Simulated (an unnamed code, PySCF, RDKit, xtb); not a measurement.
# Solving SnGeNH5O, step by step, part 2 of 3

Only the formula SnGeNH5O is given. Aim: find the structure of lowest free energy at 298.15 K, then its properties.

xtb, the unnamed code and PySCF; isolated molecules. The steps go on from the part before.

**6. Relaxing the best candidates**

6 candidates are relaxed at PBE0-D3(BJ)/def2-SVP (chosen among the lowest in one piece). The first, c421:

Input file input.yaml:

```yaml
crystal:
  periodic: [false, false, false]
  atoms:
    - {symbol: Ge, position_ang: [0.161520, -1.353316, -0.476354]}
    - {symbol: N, position_ang: [0.951691, 0.548369, 0.040952]}
    - {symbol: O, position_ang: [-1.591695, -0.554125, 0.257294]}
    - {symbol: Sn, position_ang: [-0.803513, 1.348009, 1.258146]}
    - {symbol: H, position_ang: [-2.200684, -0.390100, -0.461456]}
    - {symbol: H, position_ang: [1.842448, 0.474420, 0.521384]}
    - {symbol: H, position_ang: [-0.167793, -0.763063, -1.974512]}
    - {symbol: H, position_ang: [-1.330365, 2.383055, -0.152221]}
    - {symbol: H, position_ang: [1.124091, 1.080199, -0.803304]}
basis:
  gaussian:
    orbitals: def2-SVP
hamiltonian:
  xc: pbe0
  dispersion: d3bj
scf:
  lower_state_search: "off"
relax:
  f_tol: 0.003
```

The run is started by

```bash
$ dft run input.yaml --threads 2 --pin off --max-ram 4350MiB --events-out events.jsonl --progress --plain --runs-dir runs
```

What it wrote (excerpt; [...] marks lines left out):

```text
Warning: RAYON_NUM_THREADS=2 ignored (pool sized by the plan → 2); use --threads N
[...]
Functional definition: PBE0
  name "PBE0"
[...]
1279 factors; integrals over basis functions are off by at most 2.6e-4 eV
[...]
mean field -65948.30481330 eV, -2423.5555005222 hartree, gradient 1.4e-6 eV, S^2 0.000000; 0 other end points of the search recorded, 0 dependent functions left out
[...]
Atom 5 at     1.803112     0.423549     0.576248 Å, force    -0.000223     0.000118    -0.000086 eV/Å
Atom 6 at    -0.246352    -0.710316    -1.958689 Å, force    -0.000090    -0.000041     0.000261 eV/Å
Atom 7 at    -1.347798     2.236179    -0.236449 Å, force    -0.000060    -0.000002    -0.000084 eV/Å
Atom 8 at     1.182956     1.122120    -0.776765 Å, force     0.000176     0.000093     0.000087 eV/Å
Dipole moment:     0.204239     0.392245    -0.069379 e Å
Checks for a lower state left out: stability, starts, cluster_reference, orbital_swaps, neighbouring_geometries, increment
```

Run time: 45 s. Hardware: 2 threads of Intel Xeon Platinum 8375C at 2.90GHz (Ice Lake), shared host.

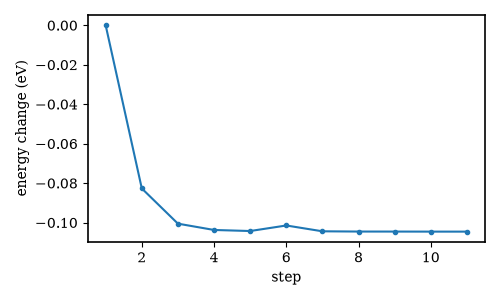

Energy along the run, all evaluated steps.

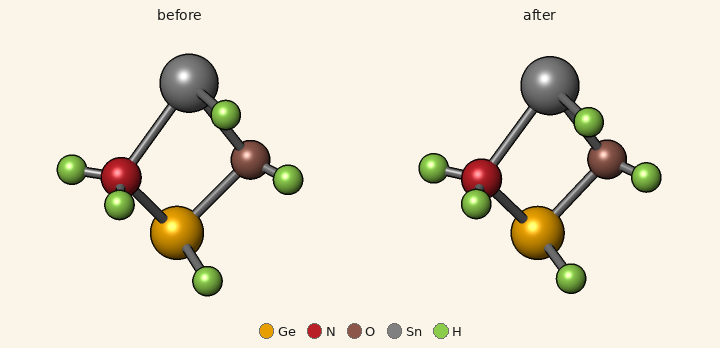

Before and after, at one scale.

After the run. Bond lengths: Ge1–N2 2.051 Å, Ge1–O3 2.002 Å, N2–Sn4 2.271 Å, O3–Sn4 2.211 Å, O3–H5 0.965 Å, N2–H6 1.020 Å, Ge1–H7 1.606 Å, Sn4–H8 1.792 Å, N2–H9 1.020 Å. Some angles: Ge1–N2–Sn4 98.4°, N2–Ge1–O3 84.0°, Ge1–O3–Sn4 102.0°, N2–Sn4–O3 74.5°, Ge1–N2–H6 111.7°, Ge1–N2–H9 113.1°, Sn4–N2–H6 113.6°, Sn4–N2–H9 112.5°, N2–Ge1–H7 91.1°, O3–Ge1–H7 91.0°.

**7. The relaxed candidates**

| label | spin | r2SCAN-D4/def2-SVP (kcal/mol) | PBE0-D3(BJ)/def2-SVP, relaxed (kcal/mol) | time | note |
| --- | --- | --- | --- | --- | --- |
| c993a | singlet | 13.7 | 0.0 | 81 s | rearranged to [NH2]1[GeH2][O][SnH]1 ‡ |
| c421 | singlet | 0.0 | 0.1 | 45 s |  |
| c330 | singlet | 5.6 | 3.2 | 2.6 min |  |
| c682a | singlet | 11.6 | 12.4 | 50 s |  |
| c850a | singlet | 12.6 | 13.4 | 41 s |  |
| c743a | singlet | 14.7 | 15.5 | 96 s |  |

‡ marks the bonded skeleton alone, with all bonds drawn single: no Lewis structure was assigned that passes a check against the bond lengths.

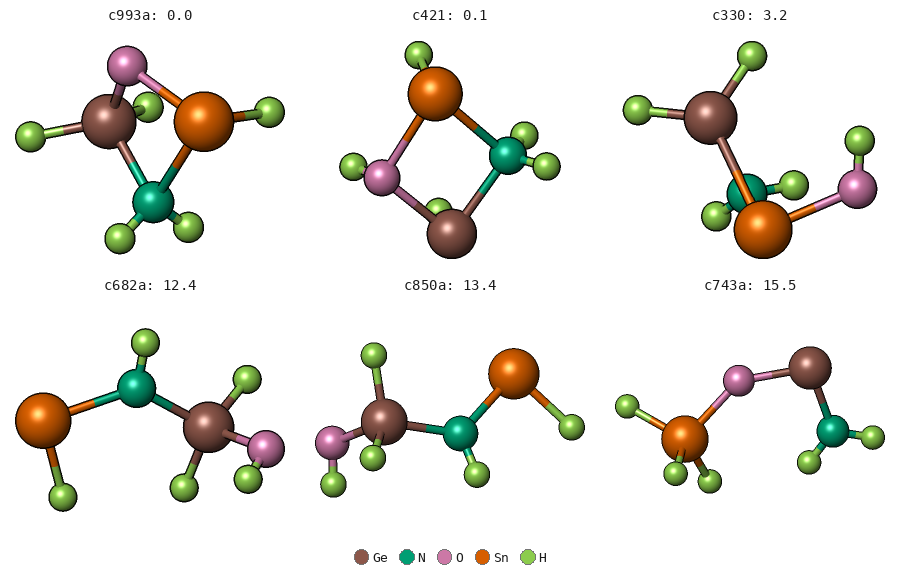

The relaxed structures, with energies at PBE0-D3(BJ)/def2-SVP in kcal/mol.

**8. Harmonic analysis of the finalists**

The lowest few in one piece go on as finalists (c682a, c850a, c743a drop out). Harmonic vibrations at PBE0-D3(BJ)/def2-SVP test each finalist and give the zero-point energy and the thermal terms. The first, c993a:

Input file input.yaml:

```yaml
crystal:
  periodic: [false, false, false]
  atoms:
    - {symbol: Ge, position_ang: [-1.326659, 1.703507, 0.230594]}
    - {symbol: N, position_ang: [-1.297534, 1.347762, -1.662170]}
    - {symbol: O, position_ang: [-0.175610, 0.473620, 0.644877]}
    - {symbol: Sn, position_ang: [0.682436, -0.010965, -1.220797]}
    - {symbol: H, position_ang: [-1.143181, 2.157418, -2.262744]}
    - {symbol: H, position_ang: [-2.109378, 0.843359, -2.018306]}
    - {symbol: H, position_ang: [-2.747729, 1.458121, 0.773240]}
    - {symbol: H, position_ang: [1.509887, 1.583506, -1.394464]}
    - {symbol: H, position_ang: [-0.861075, 3.162927, 0.390045]}
basis:
  gaussian:
    orbitals: def2-SVP
phonons: {}
hamiltonian:
  xc: {name: PBE0}
  dispersion: d3bj
scf:
  lower_state_search: off
```

The run is started by

```bash
$ dft run input.yaml --threads 2 --pin off --max-ram 4350MiB --events-out events.jsonl --progress --plain --runs-dir runs
```

What it wrote (excerpt; [...] marks lines left out):

```text
Warning: RAYON_NUM_THREADS=2 ignored (pool sized by the plan → 2); use --threads N
[... 2 set-up lines as earlier in the session ...]
[...]
1282 factors; integrals over basis functions are off by at most 4.1e-4 eV
[...]
mean field -65948.42593375 eV, -2423.5599516165 hartree, gradient 3.5e-6 eV, S^2 0.000000; 0 other end points of the search recorded, 0 dependent functions left out
[...]
Atom 7 at     1.509887     1.583506    -1.394464 Å, force     0.000055     0.000046     0.000064 eV/Å
Atom 8 at    -0.861075     3.162927     0.390045 Å, force     0.000165    -0.000070     0.000069 eV/Å
Dipole moment:    -0.584481     0.314878    -0.508921 e Å
Vibrations: 92.49 208.02 274.82 408.73 480.92 509.32 566.57 588.22 632.03 664.39 767.40 803.05 809.04 881.99 895.13 1540.46 1636.83 2149.09 2154.39 3540.65 3636.80 cm⁻¹, zero-point energy 1.440719 eV
Checks for a lower state left out: stability, starts, cluster_reference, orbital_swaps, neighbouring_geometries, increment
```

Run time: 3 min. Hardware: 2 threads of Intel Xeon Platinum 8375C at 2.90GHz (Ice Lake), shared host.

**9. Zero-point energy and free-energy terms**

At 298.15 K and 1 atm, ideal gas, rigid rotor and harmonic oscillator:

| label | SMILES | spin | point group | lowest mode (cm⁻¹) | zero-point (kcal/mol) | G − E (kcal/mol) |
| --- | --- | --- | --- | --- | --- | --- |
| c993a | [NH2]1[GeH2][O][SnH]1 ‡ | singlet | C1 | 92 | 33.2 | 12.8 |
| c421 | [NH2]1[GeH][OH][SnH]1 ‡ | singlet | C1 | 59 | 34.7 | 13.8 |
| c330 | [OH][Sn]1[NH2][GeH2]1 ‡ | singlet | C1 | 84 | 34.3 | 12.9 |

Chiral structures get −RT ln 2 for their mirror image.

‡ marks the bonded skeleton alone, with all bonds drawn single: no Lewis structure was assigned that passes a check against the bond lengths.

**10. Last filter: a higher level**

Each finalist gets a single point at CCSD(T)/def2-SVP + MP2/def2-TZVPP - MP2/def2-SVP.

c993a, CCSD(T)/def2-SVP:

input.yaml: that of step 8 with these lines changed.

```diff
@@ -4,3 +4,3 @@
     - {symbol: Ge, position_ang: [-1.326659, 1.703507, 0.230594]}
-    - {symbol: N, position_ang: [-1.297534, 1.347762, -1.662170]}
+    - {symbol: "N", position_ang: [-1.297534, 1.347762, -1.662170]}
     - {symbol: O, position_ang: [-0.175610, 0.473620, 0.644877]}
@@ -13,9 +13,3 @@
 basis:
-  gaussian:
-    orbitals: def2-SVP
-phonons: {}
-hamiltonian:
-  xc: {name: PBE0}
-  dispersion: d3bj
-scf:
-  lower_state_search: off
+  gaussian: {orbitals: def2-SVP}
+correlation: {method: ccsd_t, frozen_orbitals: {O: 1, H: 0, "N": 1, Ge: 9, Sn: 4}}
```

The run is started by

```bash
$ dft run input.yaml --threads 2 --pin off --max-ram 4350MiB --events-out events.jsonl --progress --plain --runs-dir runs
```

What it wrote (excerpt; [...] marks lines left out):

```text
Warning: RAYON_NUM_THREADS=2 ignored (pool sized by the plan → 2); use --threads N
Functional definition: HF
  name "HF"
[...]
1182 factors; integrals over basis functions are off by at most 1.2e-3 eV
[...]
mean field -65868.12683232 eV, -2420.6090140679 hartree, gradient 5.5e-6 eV, S^2 0.000000; 0 other end points of the search recorded, 0 dependent functions left out
15 core orbitals not correlated: weight in the atoms' cores, before any rotation towards them, 1.000 or more for the frozen orbitals, at most 0.000 for the correlated occupied ones
reference -65868.12683232 eV, -2420.6090140679 hartree; 22, 22 occupied and 74, 74 virtual orbitals, 1182 factors
second order -18.91164562 eV of doubles, -0.00000000 eV of singles
cycle   1  -18.84578244 eV  change    6.6e-2 eV  update   1.3e-1
[...]
cycle  10  -19.63266422 eV  change    6.1e-6 eV  update   3.2e-5
perturbative correction -0.59451142 eV, -0.0218478917 hartree
Total energy: -65888.35400796 eV, -2421.3523490621 hartree
```

Wall time 23 s (2 threads of Intel Xeon Platinum 8375C at 2.90GHz (Ice Lake), shared host); peak memory 0.61 GiB.

**11. c993a at MP2/def2-TZVPP**

input.yaml: that of step 10 with these lines changed.

```diff
@@ -13,3 +13,3 @@
 basis:
-  gaussian: {orbitals: def2-SVP}
-correlation: {method: ccsd_t, frozen_orbitals: {O: 1, H: 0, "N": 1, Ge: 9, Sn: 4}}
+  gaussian: {orbitals: def2-TZVPP}
+correlation: {method: mp2, frozen_orbitals: {O: 1, H: 0, "N": 1, Ge: 9, Sn: 4}}
```

The run is started by

```bash
$ dft run input.yaml --threads 2 --pin off --max-ram 4350MiB --events-out events.jsonl --progress --plain --runs-dir runs
```

What it wrote (excerpt; [...] marks lines left out):

```text
Warning: RAYON_NUM_THREADS=2 ignored (pool sized by the plan → 2); use --threads N
[... 2 set-up lines as earlier in the session ...]
[...]
1568 factors; integrals over basis functions are off by at most 8.8e-4 eV
[...]
mean field -65880.08741219 eV, -2421.0485572709 hartree, gradient 1.6e-6 eV, S^2 0.000000; 0 other end points of the search recorded, 0 dependent functions left out
15 core orbitals not correlated: weight in the atoms' cores, before any rotation towards them, 1.000 or more for the frozen orbitals, at most 0.000 for the correlated occupied ones
reference -65880.08741219 eV, -2421.0485572709 hartree; 22, 22 occupied and 193, 193 virtual orbitals, 1568 factors
second order -28.12678465 eV of doubles, -0.00000000 eV of singles
Total energy: -65908.21419684 eV, -2422.0821975419 hartree
```

Run time: 14 s. Hardware: 2 threads of Intel Xeon Platinum 8375C at 2.90GHz (Ice Lake), shared host; peak memory 0.65 GiB.

**12. c421 at CCSD(T)/def2-SVP**

Input file input.yaml:

```yaml
crystal:
  periodic: [false, false, false]
  atoms:
    - {symbol: Ge, position_ang: [0.152332, -1.277756, -0.509833]}
    - {symbol: N, position_ang: [0.952524, 0.534031, 0.024484]}
    - {symbol: O, position_ang: [-1.528318, -0.534224, 0.283661]}
    - {symbol: Sn, position_ang: [-0.806551, 1.336069, 1.215897]}
    - {symbol: H, position_ang: [-2.176205, -0.356204, -0.408625]}
    - {symbol: H, position_ang: [1.803112, 0.423549, 0.576248]}
    - {symbol: H, position_ang: [-0.246352, -0.710316, -1.958689]}
    - {symbol: H, position_ang: [-1.347798, 2.236179, -0.236449]}
    - {symbol: H, position_ang: [1.182956, 1.122120, -0.776765]}
basis:
  gaussian: {orbitals: def2-SVP}
correlation: {method: ccsd_t, frozen_orbitals: {O: 1, H: 0, "N": 1, Ge: 9, Sn: 4}}
```

The run is started by

```bash
$ dft run input.yaml --threads 2 --pin off --max-ram 4350MiB --events-out events.jsonl --progress --plain --runs-dir runs
```

What it wrote (excerpt; [...] marks lines left out):

```text
Warning: RAYON_NUM_THREADS=2 ignored (pool sized by the plan → 2); use --threads N
[... 2 set-up lines as earlier in the session ...]
[...]
1188 factors; integrals over basis functions are off by at most 1.2e-3 eV
[...]
mean field -65868.03189323 eV, -2420.6055251208 hartree, gradient 4.7e-6 eV, S^2 0.000000; 0 other end points of the search recorded, 0 dependent functions left out
15 core orbitals not correlated: weight in the atoms' cores, before any rotation towards them, 1.000 or more for the frozen orbitals, at most 0.000 for the correlated occupied ones
reference -65868.03189323 eV, -2420.6055251208 hartree; 22, 22 occupied and 74, 74 virtual orbitals, 1188 factors
second order -18.80016540 eV of doubles, -0.00000000 eV of singles
cycle   1  -18.91847320 eV  change   -1.2e-1 eV  update   1.2e-1
[...]
cycle   9  -19.66548865 eV  change   -1.3e-5 eV  update   4.0e-5
perturbative correction -0.57955483 eV, -0.0212982471 hartree
Total energy: -65888.27693671 eV, -2421.3495167461 hartree
```

Run time: 23 s. Hardware: 2 threads of Intel Xeon Platinum 8375C at 2.90GHz (Ice Lake), shared host; peak memory 0.6 GiB.

**13. Putting it together**

Energies in kcal/mol from c993a; G adds the thermal terms to the CCSD(T)/def2-SVP + MP2/def2-TZVPP - MP2/def2-SVP energy.

| label | SMILES | spin | PBE0-D3(BJ)/def2-SVP | HF/def2-SVP | MP2/def2-SVP | CCSD(T)/def2-SVP + MP2/def2-TZVPP - MP2/def2-SVP | G | share at equilibrium | T1 |
| --- | --- | --- | --- | --- | --- | --- | --- | --- | --- |
| c993a | [NH2]1[GeH2][O][SnH]1 ‡ | singlet | 0.0 | 0.0 | 0.0 | 0.0 | 0.0 | 99.9 % | 0.013 |
| c330 | [OH][Sn]1[NH2][GeH2]1 ‡ | singlet | 3.2 | 11.3 | 9.4 | 4.5 | 4.6 | < 0.1 % | 0.014 |
| c421 | [NH2]1[GeH][OH][SnH]1 ‡ | singlet | 0.1 | 2.2 | 4.8 | 4.1 | 5.2 | < 0.1 % | 0.012 |

‡ marks the bonded skeleton alone, with all bonds drawn single: no Lewis structure was assigned that passes a check against the bond lengths.

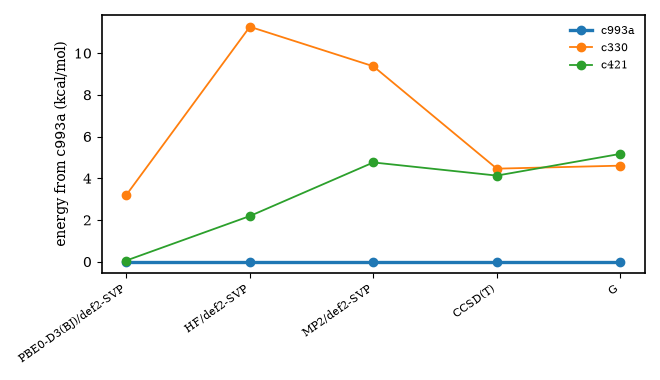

The finalists at each level, measured from c993a.

Lowest found: c993a, `[NH2]1[GeH2][O][SnH]1` ‡, a singlet of point group C1. Bond lengths: Ge1–N2 1.926 Å, Ge1–O3 1.735 Å, N2–Sn4 2.442 Å, O3–Sn4 2.110 Å, N2–H5 1.020 Å, N2–H6 1.020 Å, Ge1–H7 1.541 Å, Sn4–H8 1.805 Å, Ge1–H9 1.540 Å. Some angles: Ge1–N2–Sn4 86.4°, N2–Ge1–O3 95.4°, Ge1–O3–Sn4 102.8°, N2–Sn4–O3 72.7°, Ge1–N2–H5 115.7°, Ge1–N2–H6 115.0°, Sn4–N2–H5 115.2°, Sn4–N2–H6 115.7°, N2–Ge1–H7 109.3°, N2–Ge1–H9 105.8°.

```xyz
9

Ge   -1.3267    1.7035    0.2306
N    -1.2975    1.3478   -1.6622
O    -0.1756    0.4736    0.6449
Sn    0.6824   -0.0110   -1.2208
H    -1.1432    2.1574   -2.2627
H    -2.1094    0.8434   -2.0183
H    -2.7477    1.4581    0.7732
H     1.5099    1.5835   -1.3945
H    -0.8611    3.1629    0.3900
```

‡ marks the bonded skeleton alone, with all bonds drawn single: no Lewis structure was assigned that passes a check against the bond lengths.

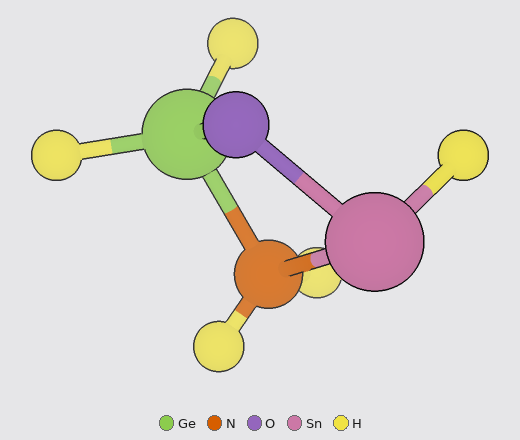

The lowest structure found, seen from a chosen angle (germanium green, nitrogen orange, oxygen purple, tin pink, hydrogen yellow).

(Part 2 of 3 ends here.)
